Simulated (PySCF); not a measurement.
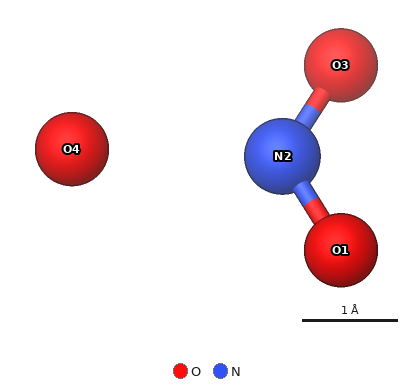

*The input geometry (ball-and-stick view, seen at a tilt; atoms are numbered from 1 in the order of the input). Sticks are drawn by distance; a stretched bond gets none, so the picture shows separate pieces.*

Bond lengths as drawn: N–O 1.23 to 1.24 Å.

Run report: NO3 (charge −1), single-point calculation

System: NO3 (nitrate), charge −1.
Method: B3LYP/6-31G*, RKS (PySCF 2.14.0).

A bond length was changed on purpose from its optimised value.

**The input (job.py)**
```python
from pyscf import gto, dft

system = gto.M(
    atom='''
O      1.695406     0.093980     3.225778
N      1.125237    -0.895726     1.190108
O      2.020798    -2.971288     0.610831
O     -1.431864     1.105150    -1.474213
''',
    unit='bohr',
    basis='6-31g*',
    charge=-1,
    max_memory=1860,
    verbose=3,
)

mf = dft.RKS(system)
mf.xc = 'b3lyp'
mf.conv_tol = 1e-10
mf.grids.level = 5
mf.kernel()
if not mf.converged:
    mf = mf.newton().run(mf.mo_coeff, mf.mo_occ)

energy = mf.e_tot
print('E = %.10f Eh' % energy)
```

Command:
```bash
OMP_NUM_THREADS=1 python job.py
```

**What the program printed**
```
converged SCF energy = -280.188408728859
E = -280.1884087289 Eh
```

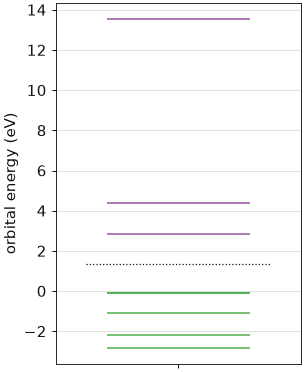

*Orbital energies near the frontier; the dotted line parts filled from empty levels, and levels within 0.02 eV of each other stand side by side.*

Highest filled −0.08 eV, lowest empty 2.82 eV, 2.90 eV apart.

**Summary**

```csv
quantity,value
outcome,converged
total energy,−280.188409 hartree
basis functions,56
HOMO,−0.08 eV
LUMO,2.82 eV
hardware,"1 thread of Arm Neoverse V2, 24 GiB of memory available, shared host"
wall time,8.1 s
peak memory,0.29 GiB
```

**Notes**

Further notes kept with the run: dipole of an ion depends on the origin.
